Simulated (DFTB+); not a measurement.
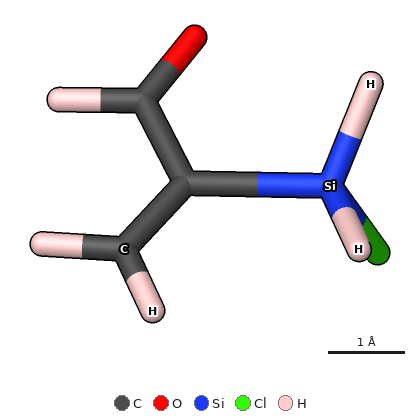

The structure as given in the input (stick view, seen at a tilt). Bond lengths as drawn: Cl–Si 2.01 Å, C–C 1.33 to 1.46 Å, C–H 1.08 to 1.11 Å, C–O 1.21 Å, C–Si 1.90 Å and H–Si 1.45 to 1.46 Å.

# Energy and gradient calculation, with input and output: C3H5ClOSi

C3H5ClOSi, SMILES C=C(C=O)[SiH2]Cl, computed with GFN2-xTB, R-SCC, dispersion built in (DFTB+ 25.1).

The geometry comes from this level: GFN2-xTB.

**Log**
```
|  DFTB+ development version (commit: a23bfb2)

Reading input file 'dftb_in.hsd'
Parser version: 14

--------------------------------------------------------------------------------

Processed input in HSD format written to 'dftb_pin.hsd'

Starting initialization...
--------------------------------------------------------------------------------
OpenMP threads:              1
Chosen random seed:          243279532
Current stacksize:           unlimited
Mode:                        Static calculation
Self consistent charges:     Yes
SCC-tolerance:                 0.100000E-04
Max. scc iterations:                    100
Shell resolved Hubbard:      Yes
Spin polarisation:           No
Nr. of up electrons:            17.000000
Nr. of down electrons:          17.000000
Periodic boundaries:         No
Electronic solver:           Relatively robust
Mixer:                       Broyden mixer
Mixing parameter:                  0.100000
Nr. of chrg. vec. in memory:            100
Max. SCC-cycles:                        100
tblite library version:      0.3.0
-> parametrization:          GFN2-xTB
-> repulsion:                Yes
-> dispersion:               Yes
-> halogen bonding:          No
-> electrostatics:           Yes
   -> isotropic:             Yes
   -> anisotropic:           Yes
   -> third-order:           Yes
Electronic temperature:              0.950045E-03 H      0.258520E-01 eV
Initial charges:             Set automatically (system chrg:   0.000E+00)
Included shells:             C:  s, p
                             O:  s, p
                            Si:  s, p, d
                            Cl:  s, p, d
                             H:  s
Extra options:
                             Mulliken analysis
                             Force calculation
Force type                   original

--------------------------------------------------------------------------------

***  Geometry step: 0

 iSCC Total electronic   Diff electronic      SCC error
    1   -0.19237097E+02    0.00000000E+00    0.12097819E+01
    2   -0.19351956E+02   -0.19237097E+02    0.99838170E+00
    3   -0.19438238E+02   -0.11485911E+00    0.41577011E+00
    4   -0.19485126E+02   -0.86281269E-01    0.42601135E+00
    5   -0.19475230E+02   -0.46888141E-01    0.29183960E+00
    6   -0.19480938E+02    0.98961654E-02    0.23463782E+00
    7   -0.19492751E+02   -0.57086871E-02    0.57593808E-01
    8   -0.19493425E+02   -0.11812700E-01    0.33893937E-01
    9   -0.19493758E+02   -0.67408607E-03    0.23676913E-01
   10   -0.19493771E+02   -0.33242431E-03    0.22917398E-01
   11   -0.19493965E+02   -0.12939586E-04    0.12593635E-01
   12   -0.19494064E+02   -0.19427216E-03    0.38187256E-02
   13   -0.19494104E+02   -0.98797746E-04    0.35077241E-02
   14   -0.19494117E+02   -0.40198093E-04    0.20907678E-02
   15   -0.19494117E+02   -0.12702826E-04    0.20844265E-02
   16   -0.19494112E+02   -0.69648103E-06    0.17309097E-02
   17   -0.19494116E+02    0.54454551E-05    0.46334410E-03
   18   -0.19494116E+02   -0.46718233E-05    0.46902437E-03
   19   -0.19494115E+02    0.71454008E-06    0.26989266E-03
   20   -0.19494114E+02    0.33491388E-06    0.16668279E-03
   21   -0.19494114E+02    0.10860557E-05    0.28346036E-04
   22   -0.19494114E+02    0.54196995E-06    0.17712507E-04
   23   -0.19494114E+02   -0.26115998E-06    0.10937036E-04
   24   -0.19494114E+02   -0.17199254E-06    0.18400629E-05

Total Energy:                      -19.3056994117 H         -525.3348 eV
Extrapolated to 0K:                -19.3056994117 H         -525.3348 eV
Total Mermin free energy:          -19.3056994117 H         -525.3348 eV
Force related energy:              -19.3056994117 H         -525.3348 eV

--------------------------------------------------------------------------------
--------------------------------------------------------------------------------
SCC                                    +       0.01 ( 82.9%)       0.03 ( 94.3%)
--------------------------------------------------------------------------------
Missing                                +       0.00 ( 17.1%)       0.00 (  5.7%)
Total                                  =       0.01 (100.0%)       0.04 (100.0%)
--------------------------------------------------------------------------------
```

**File detailed.out**
```
Fermi distribution function

Calculation with static geometry

********************************************************************************
 iSCC Total electronic   Diff electronic      SCC error
   24   -0.19494114E+02   -0.17199254E-06    0.18400629E-05
********************************************************************************

 Total charge:    -0.00000000

 Atomic gross charges (e)
 Atom           Charge
    1      -0.06319669
    2      -0.11244258
    3       0.20595357
    4      -0.33049582
    5       0.49817647
    6      -0.21365420
    7       0.05415172
    8       0.05673732
    9       0.01563541
   10      -0.06956687
   11      -0.04129832

Nr. of electrons (up):     34.00000000
Atom populations (up)
 Atom       Population
    1       4.06319669
    2       4.11244258
    3       3.79404643
    4       6.33049582
    5       3.50182353
    6       7.21365420
    7       0.94584828
    8       0.94326268
    9       0.98436459
   10       1.06956687
   11       1.04129832

l-shell populations (up)
 Atom Sh.   l       Population
    1   1   0       1.10782536
    1   2   1       2.95537133
    2   1   0       1.14953515
    2   2   1       2.96290743
    3   1   0       1.08132389
    3   2   1       2.71272254
    4   1   0       1.74551346
    4   2   1       4.58498236
    5   1   0       1.35924580
    5   2   1       1.80590587
    5   3   2       0.33667186
    6   1   0       1.96476015
    6   2   1       5.24632357
    6   3   2       0.00257047
    7   1   0       0.94584828
    8   1   0       0.94326268
    9   1   0       0.98436459
   10   1   0       1.06956687
   11   1   0       1.04129832

Orbital populations (up)
 Atom Sh.   l   m       Population  Label
    1   1   0   0       1.10782536  s
    1   2   1  -1       1.02484045  p_y
    1   2   1   0       0.98134083  p_z
    1   2   1   1       0.94919005  p_x
    2   1   0   0       1.14953515  s
    2   2   1  -1       1.04144724  p_y
    2   2   1   0       0.96192262  p_z
    2   2   1   1       0.95953756  p_x
    3   1   0   0       1.08132389  s
    3   2   1  -1       0.99729524  p_y
    3   2   1   0       0.88747834  p_z
    3   2   1   1       0.82794896  p_x
    4   1   0   0       1.74551346  s
    4   2   1  -1       1.80231087  p_y
    4   2   1   0       1.41860261  p_z
    4   2   1   1       1.36406888  p_x
    5   1   0   0       1.35924580  s
    5   2   1  -1       0.62428155  p_y
    5   2   1   0       0.68013208  p_z
    5   2   1   1       0.50149224  p_x
    5   3   2  -2       0.08002220  d_xy
    5   3   2  -1       0.10619643  d_yz
    5   3   2   0       0.02407974  d_z2
    5   3   2   1       0.06761248  d_xz
    5   3   2   2       0.05876101  d_x2-y2
    6   1   0   0       1.96476015  s
    6   2   1  -1       1.83865382  p_y
    6   2   1   0       1.84525667  p_z
    6   2   1   1       1.56241308  p_x
    6   3   2  -2       0.00057055  d_xy
    6   3   2  -1       0.00030381  d_yz
    6   3   2   0       0.00022270  d_z2
    6   3   2   1       0.00086206  d_xz
    6   3   2   2       0.00061134  d_x2-y2
    7   1   0   0       0.94584828  s
    8   1   0   0       0.94326268  s
    9   1   0   0       0.98436459  s
   10   1   0   0       1.06956687  s
   11   1   0   0       1.04129832  s

Fermi level:                        -0.3538285968 H           -9.6282 eV
Band energy:                       -19.1120467388 H         -520.0653 eV
TS:                                  0.0000000000 H            0.0000 eV
Band free energy (E-TS):           -19.1120467388 H         -520.0653 eV
Extrapolated E(0K):                -19.1120467388 H         -520.0653 eV
Input / Output electrons (q):     34.0000000000     34.0000000000

Energy H0:                         -19.5412799771 H         -531.7453 eV
Energy SCC:                          0.0471657415 H            1.2834 eV
Total Electronic energy:           -19.4941142355 H         -530.4618 eV
Repulsive energy:                    0.1968460944 H            5.3565 eV
Total energy:                      -19.3056994117 H         -525.3348 eV
Extrapolated to 0:                 -19.3056994117 H         -525.3348 eV
Total Mermin free energy:          -19.3056994117 H         -525.3348 eV
Force related energy:              -19.3056994117 H         -525.3348 eV

Non-constrained calculation

SCC converged

Total Forces
    1      0.000031905013      0.000085144140     -0.000096809507
    2     -0.000063768998     -0.000061337711      0.000162574226
    3      0.000064760418     -0.000017915457     -0.000141064099
    4     -0.000082532744      0.000043851872      0.000010197188
    5      0.000053853934      0.000001477434     -0.000045466078
    6     -0.000043298898     -0.000012135331      0.000086310719
    7      0.000015546054      0.000010048647      0.000036609927
    8      0.000045630872     -0.000055268948      0.000016138485
    9     -0.000022922950      0.000017051786      0.000014949897
   10     -0.000044141145     -0.000018992526     -0.000020539408
   11      0.000044968445      0.000008076092     -0.000022901351

Maximal derivative component:        0.162574E-03 au

Dipole moment:    1.04465788   -0.48153594   -0.81377489 au
Dipole moment:    2.65525569   -1.22394238   -2.06840963 Debye
```

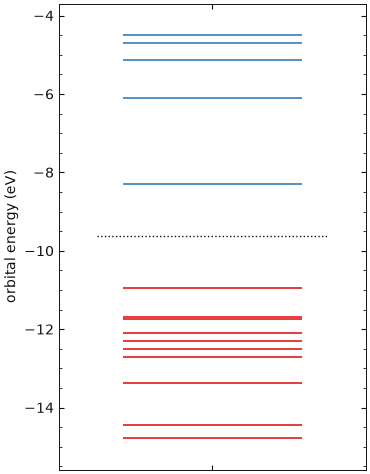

Orbital energies near the frontier; the dotted line parts filled from empty levels, and levels within 0.02 eV of each other stand side by side. Highest filled −10.96 eV, lowest empty −8.30 eV, 2.66 eV apart.

The run was set up as follows.

**The input (dftb_in.hsd)**
```
Geometry = xyzFormat {
  <<< "input.xyz"
}

Hamiltonian = xTB {
  Method = "GFN2-xTB"
  MaxSCCIterations = 100
  Mixer = Broyden {
    MixingParameter = 0.1
  }
}

Analysis = {
  PrintForces = Yes
}

Options = {
  WriteResultsTag = Yes
}

InputVersion = 25.1
```

**File input.xyz**
```
11

C      0.625940    -0.945680    -1.159890
C      0.096190    -0.341000    -0.097690
C     -0.566130    -1.132620     0.940020
O     -1.039070    -0.650490     1.938040
Si     0.081620     1.533340     0.218680
Cl    -1.719970     2.221730    -0.348160
H      0.582540    -2.018290    -1.287160
H      1.121850    -0.393160    -1.940480
H     -0.608220    -2.224190     0.753550
H      1.105830     2.127500    -0.640480
H      0.319420     1.822850     1.623570
```

Run as:
```bash
dftb+ > run.log
```

**Key numbers**

- outcome: converged
- Mermin free energy: −19.305699 hartree
- basis functions: 39
- largest force: 0.010 eV/Å
- HOMO: −10.96 eV
- LUMO: −8.30 eV
- dipole moment: 3.58 D
- hardware: 1 thread of AMD EPYC (Zen 5), 32 GiB of memory available, shared host
- peak memory: 0.073 GiB

Settings noted for this run: mixer_damping.

Cost: the DFTB+ run behind this (11 atoms in its input) needed 0.06 s (wall time) on one thread of AMD EPYC 9R45 (Zen 5). The machine was shared with other jobs.
